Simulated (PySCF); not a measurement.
Run report: C3H8BGa, geometry relaxation

C3H8BGa, computed with PBE0-D3(BJ)/def2-SVP geometry optimisation, gas phase (PySCF 2.14.0).

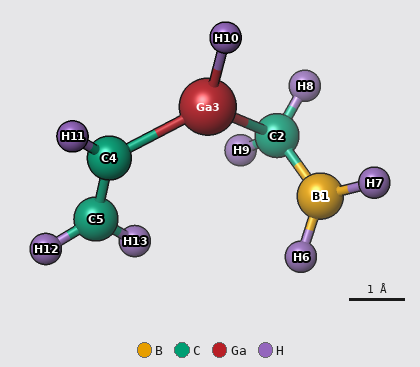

**Figure 1.** The structure as given in the input (ball-and-stick view, seen at a tilt; atoms are numbered from 1 in the order of the input). Sticks mark near contacts. Bond lengths as drawn: B–C 1.51 Å, B–H 1.17 to 1.19 Å, C–C 1.32 Å, C–Ga 2.06 to 2.08 Å, C–H 1.07 to 1.09 Å and Ga–H 1.62 Å.

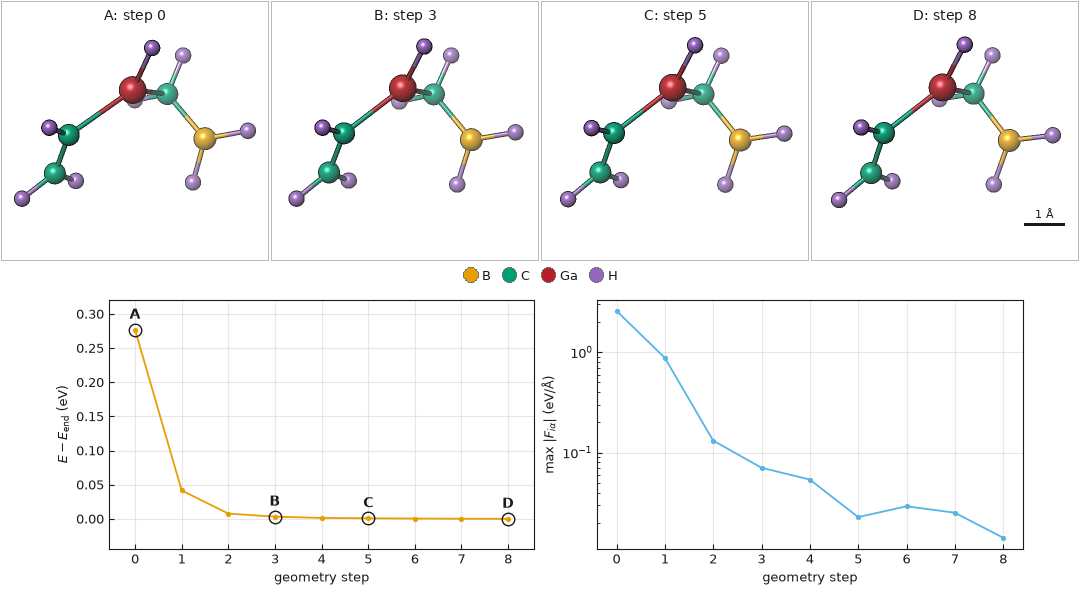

**Figure 2.** Frames of the relaxation (ball-and-stick view, seen at a tilt) above the curves, on which the letters mark them (steps are counted from 0).

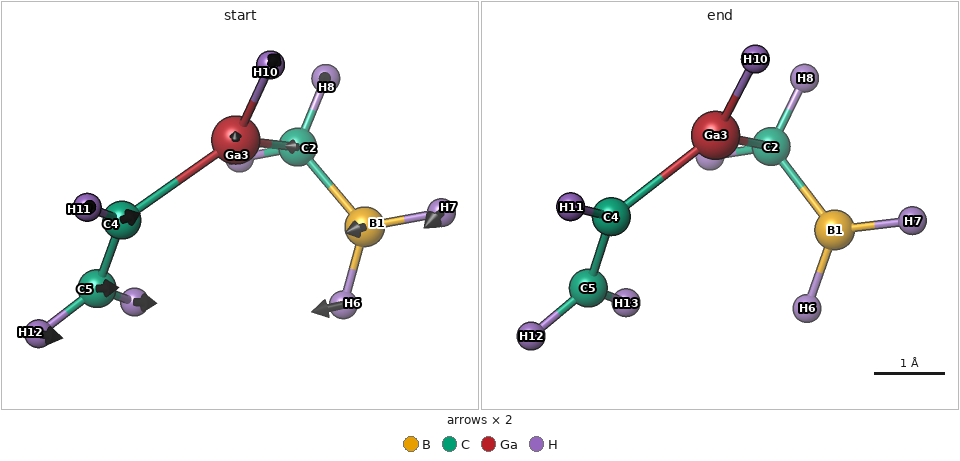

**Figure 3.** Before (left) and after (right) the relaxation, at one scale (ball-and-stick view, seen at a tilt). The black arrows give the displacements, magnified 2 times. The atom that moves furthest after the best rigid fit is H6 (0.24 Å). Largest moves by element: H 0.24 Å, C 0.17 Å, B 0.17 Å, Ga 0.08 Å. Among the contacts that change: Ga3–C4 2.075 → 1.948 Å, C2–Ga3 2.062 → 2.015 Å, Ga3–H10 1.616 → 1.569 Å, B1–H6 1.172 → 1.214 Å. Among the angles that change: C4–Ga3–H10 115.7° → 124.1°, C2–Ga3–C4 123.5° → 117.4°, C5–C4–H11 122.4° → 117.8°. After 8 geometry steps the energy has fallen by 0.277 eV. The largest force component goes from 2.6 to 0.014 eV/Å. (Atoms are counted from 1 in the order of the input.)

These pictures come from the run below.

**The input**
```
{"job": {"xc": "PBE0", "basis": "def2-SVP", "d3": "d3bj", "grid": 1, "shake": 0.01, "kind": "geom"}, "charge": 0, "multiplicity": 1}
B     -1.872330    -0.612380    -0.947610
C     -1.178390    -1.200820     0.252740
Ga    -0.230150     0.447820     1.050440
C      1.637490     1.105400     0.429540
C      2.144700     0.558920    -0.664310
H     -1.348800    -0.494070    -1.989600
H     -2.966990    -0.151920    -0.839130
H     -1.786400    -1.572410     1.060900
H     -0.367850    -1.900510     0.060720
H     -0.880890     1.254150     2.290010
H      2.135420     1.889470     0.963980
H      3.111970     0.868380    -1.050560
H      1.608070    -0.208910    -1.211180
```

The first line tells a small driver script what to run in PySCF; the rest is the geometry in Å.

Command:
```bash
OMP_NUM_THREADS=1 python <driver script> task.json out
```

**Log**
```
step   0  E = -2067.99122991  max force = 0.050274
step   1  E = -2067.99987792  max force = 0.017094
step   2  E = -2068.00112155  max force = 0.002562
step   3  E = -2068.00128689  max force = 0.001375
step   4  E = -2068.00135444  max force = 0.001048
step   5  E = -2068.00137227  max force = 0.000444
step   6  E = -2068.00138710  max force = 0.000568
step   7  E = -2068.00139722  max force = 0.000491
step   8  E = -2068.00140312  max force = 0.000277
optimisation converged
```

**Trajectory as extended XYZ (Å, eV, eV/Å), 9 frames, from step=0 to step=8**
```
13
Properties=species:S:1:pos:R:3:forces:R:3 step=0 energy=-56272.90764
B    -1.8723   -0.6124   -0.9476   -0.3419   0.0812   0.5214
C    -1.1784   -1.2008    0.2527    0.7673   0.4504   0.0301
Ga   -0.2301    0.4478    1.0504    0.8435   0.5562   0.0948
C     1.6375    1.1054    0.4295   -2.5852  -1.0935   0.5619
C     2.1447    0.5589   -0.6643    0.4063   0.0291  -0.2691
H    -1.3488   -0.4941   -1.9896    0.5658   0.0227  -0.8892
H    -2.9670   -0.1519   -0.8391   -0.4872   0.2011   0.0574
H    -1.7864   -1.5724    1.0609   -0.5788  -0.0225   0.6697
H    -0.3679   -1.9005    0.0607    0.5306  -0.1644  -0.2046
H    -0.8809    1.2542    2.2900    0.0611  -0.3664  -0.4114
H     2.1354    1.8895    0.9640    0.5212   0.6067   0.4341
H     3.1120    0.8684   -1.0506    0.3514   0.0264  -0.3118
H     1.6081   -0.2089   -1.2112   -0.0540  -0.3270  -0.2833
13
Properties=species:S:1:pos:R:3:forces:R:3 step=1 energy=-56273.14297
B    -1.8027   -0.5626   -0.9353   -0.0752   0.0137   0.1530
C    -1.1049   -1.1575    0.2730    0.1549  -0.0677   0.1625
Ga   -0.2591    0.4846    1.1092    0.5923   0.0943  -0.2350
C     1.5314    1.0384    0.4101   -0.8790  -0.1281   0.3669
C     2.0628    0.4974   -0.6925    0.0223   0.0629   0.0836
H    -1.2310   -0.4119   -1.9826    0.1607  -0.0131  -0.2047
H    -2.9267   -0.1333   -0.8478   -0.1606   0.0737   0.0229
H    -1.7316   -1.5647    1.0775   -0.1600   0.0952   0.0538
H    -0.2513   -1.8241    0.0768    0.1370   0.1178  -0.0657
H    -0.9240    1.2486    2.3229   -0.0060  -0.1358  -0.1415
H     2.0675    1.8386    0.9331    0.1568  -0.0042  -0.0256
H     3.0361    0.8109   -1.0849    0.0534   0.0056  -0.0828
H     1.5399   -0.2813   -1.2538    0.0034  -0.1143  -0.0871
13
Properties=species:S:1:pos:R:3:forces:R:3 step=2 energy=-56273.17681
B    -1.7734   -0.5415   -0.9333    0.0640  -0.0153   0.0284
C    -1.0770   -1.1475    0.2737   -0.0795  -0.1318   0.0603
Ga   -0.2409    0.4772    1.1051   -0.0105   0.0204   0.0462
C     1.4894    1.0323    0.4203   -0.0185   0.0391   0.0688
C     2.0124    0.4822   -0.6842    0.0573   0.0017  -0.0190
H    -1.1686   -0.4054   -1.9752   -0.0246   0.0075  -0.0551
H    -2.8998   -0.0961   -0.8574    0.0164   0.0001   0.0101
H    -1.7148   -1.5446    1.0783   -0.0305   0.0469  -0.0147
H    -0.2099   -1.7979    0.0750    0.0068   0.0596  -0.0353
H    -0.9247    1.2156    2.3060   -0.0756  -0.0320   0.0220
H     2.0441    1.8297    0.9317    0.0835  -0.0010  -0.0822
H     2.9755    0.7965   -1.1066    0.0028  -0.0003   0.0008
H     1.4940   -0.3172   -1.2277    0.0084   0.0051  -0.0303
13
Properties=species:S:1:pos:R:3:forces:R:3 step=3 energy=-56273.18131
B    -1.7761   -0.5461   -0.9325   -0.0232   0.0037  -0.0009
C    -1.0892   -1.1527    0.2794   -0.0019  -0.0707  -0.0133
Ga   -0.2415    0.4708    1.1045    0.0194   0.0399   0.0055
C     1.4939    1.0283    0.4200    0.0281   0.0259   0.0126
C     2.0321    0.4909   -0.6850   -0.0199  -0.0112  -0.0098
H    -1.1924   -0.4186   -1.9901    0.0086  -0.0177   0.0329
H    -2.8979   -0.0904   -0.8461    0.0079   0.0102  -0.0008
H    -1.7357   -1.5344    1.0845   -0.0026   0.0297  -0.0276
H    -0.2239   -1.8055    0.0830    0.0000   0.0124  -0.0067
H    -0.9432    1.2015    2.3011   -0.0348  -0.0214   0.0152
H     2.0556    1.8242    0.9267    0.0207  -0.0015  -0.0143
H     2.9978    0.8190   -1.0913   -0.0102  -0.0074   0.0056
H     1.5269   -0.3038   -1.2486    0.0080   0.0082   0.0017
13
Properties=species:S:1:pos:R:3:forces:R:3 step=4 energy=-56273.18315
B    -1.7591   -0.5428   -0.9367    0.0131   0.0154  -0.0188
C    -1.0843   -1.1530    0.2789    0.0066  -0.0102  -0.0099
Ga   -0.2421    0.4722    1.1149    0.0350   0.0539   0.0016
C     1.4961    1.0329    0.4281   -0.0324  -0.0214  -0.0081
C     2.0120    0.4891   -0.6849   -0.0053   0.0129   0.0014
H    -1.1599   -0.4249   -1.9866   -0.0150  -0.0047   0.0131
H    -2.8769   -0.0754   -0.8615    0.0083   0.0022  -0.0027
H    -1.7405   -1.5295    1.0774    0.0087   0.0024   0.0029
H    -0.2169   -1.8037    0.0869   -0.0097  -0.0132   0.0102
H    -0.9631    1.1859    2.3127   -0.0049  -0.0213  -0.0041
H     2.0743    1.8238    0.9244   -0.0077  -0.0176   0.0028
H     2.9756    0.8069   -1.1036   -0.0005  -0.0022  -0.0021
H     1.4911   -0.2983   -1.2443    0.0039   0.0040   0.0136
13
Properties=species:S:1:pos:R:3:forces:R:3 step=5 energy=-56273.18363
B    -1.7442   -0.5390   -0.9412    0.0049   0.0035  -0.0006
C    -1.0801   -1.1519    0.2790    0.0060   0.0101  -0.0228
Ga   -0.2433    0.4743    1.1216    0.0015   0.0143  -0.0008
C     1.4922    1.0311    0.4321    0.0120   0.0041  -0.0129
C     1.9993    0.4893   -0.6858   -0.0095  -0.0066  -0.0055
H    -1.1413   -0.4283   -1.9889   -0.0035  -0.0027   0.0026
H    -2.8584   -0.0632   -0.8718   -0.0009   0.0069  -0.0011
H    -1.7427   -1.5237    1.0740    0.0017  -0.0064   0.0071
H    -0.2136   -1.8053    0.0933   -0.0064  -0.0154   0.0157
H    -0.9730    1.1763    2.3205    0.0047  -0.0110  -0.0048
H     2.0786    1.8162    0.9271   -0.0083  -0.0027   0.0123
H     2.9615    0.8020   -1.1112    0.0019   0.0072   0.0086
H     1.4714   -0.2946   -1.2430   -0.0042  -0.0014   0.0023
13
Properties=species:S:1:pos:R:3:forces:R:3 step=6 energy=-56273.18403
B    -1.7351   -0.5380   -0.9457    0.0042  -0.0065   0.0128
C    -1.0842   -1.1541    0.2798    0.0090   0.0159  -0.0224
Ga   -0.2411    0.4711    1.1220   -0.0292  -0.0174   0.0048
C     1.4931    1.0292    0.4364    0.0099  -0.0005  -0.0152
C     1.9945    0.4956   -0.6878    0.0163   0.0058  -0.0029
H    -1.1288   -0.4450   -1.9923    0.0056   0.0017  -0.0116
H    -2.8410   -0.0423   -0.8824   -0.0039   0.0069   0.0016
H    -1.7541   -1.5135    1.0744   -0.0029  -0.0030   0.0078
H    -0.2247   -1.8190    0.1033   -0.0022  -0.0103   0.0088
H    -0.9764    1.1624    2.3220    0.0029   0.0068   0.0095
H     2.0835    1.8075    0.9368   -0.0057   0.0050   0.0133
H     2.9569    0.8115   -1.1105    0.0017  -0.0038  -0.0055
H     1.4637   -0.2822   -1.2504   -0.0058  -0.0005  -0.0010
13
Properties=species:S:1:pos:R:3:forces:R:3 step=7 energy=-56273.18431
B    -1.7254   -0.5369   -0.9504    0.0060  -0.0054   0.0099
C    -1.0895   -1.1567    0.2807    0.0025   0.0007  -0.0036
Ga   -0.2416    0.4659    1.1240   -0.0208  -0.0252  -0.0015
C     1.4931    1.0257    0.4399    0.0158   0.0109  -0.0094
C     1.9924    0.5033   -0.6906   -0.0073  -0.0097  -0.0026
H    -1.1131   -0.4599   -1.9948    0.0037   0.0029  -0.0143
H    -2.8226   -0.0210   -0.8943   -0.0015   0.0025   0.0025
H    -1.7673   -1.5045    1.0741   -0.0067   0.0029   0.0003
H    -0.2373   -1.8338    0.1147    0.0014   0.0021   0.0002
H    -0.9784    1.1514    2.3266    0.0077   0.0109   0.0080
H     2.0844    1.7976    0.9488    0.0008   0.0063   0.0100
H     2.9545    0.8193   -1.1139    0.0004   0.0053   0.0067
H     1.4571   -0.2670   -1.2591   -0.0020  -0.0042  -0.0063
13
Properties=species:S:1:pos:R:3:forces:R:3 step=8 energy=-56273.18447
B    -1.7150   -0.5354   -0.9552   -0.0048   0.0019  -0.0004
C    -1.0929   -1.1587    0.2809    0.0011  -0.0124   0.0084
Ga   -0.2427    0.4608    1.1273   -0.0073  -0.0142   0.0000
C     1.4920    1.0221    0.4427   -0.0081   0.0045   0.0052
C     1.9874    0.5069   -0.6928    0.0038   0.0066   0.0075
H    -1.0990   -0.4677   -1.9986    0.0026  -0.0017  -0.0003
H    -2.8059   -0.0054   -0.9041   -0.0007   0.0006   0.0006
H    -1.7784   -1.4982    1.0716   -0.0076   0.0053  -0.0103
H    -0.2457   -1.8441    0.1235    0.0042   0.0085  -0.0020
H    -0.9770    1.1454    2.3327    0.0091   0.0040   0.0005
H     2.0842    1.7896    0.9579    0.0051  -0.0015  -0.0049
H     2.9495    0.8263   -1.1137   -0.0002  -0.0034  -0.0045
H     1.4499   -0.2583   -1.2665    0.0029   0.0019   0.0001
```

**Key numbers**

| quantity | value |
| --- | --- |
| outcome | converged |
| total energy | −2068.001403 hartree |
| dipole moment | 1.66 D |
| point group | C1 |
| hardware | 1 CPU thread, shared host |
| wall time | 50 s |
| peak memory | 0.5 GiB |

Hardware: one thread of Arm Neoverse V2. The machine was shared with other jobs.
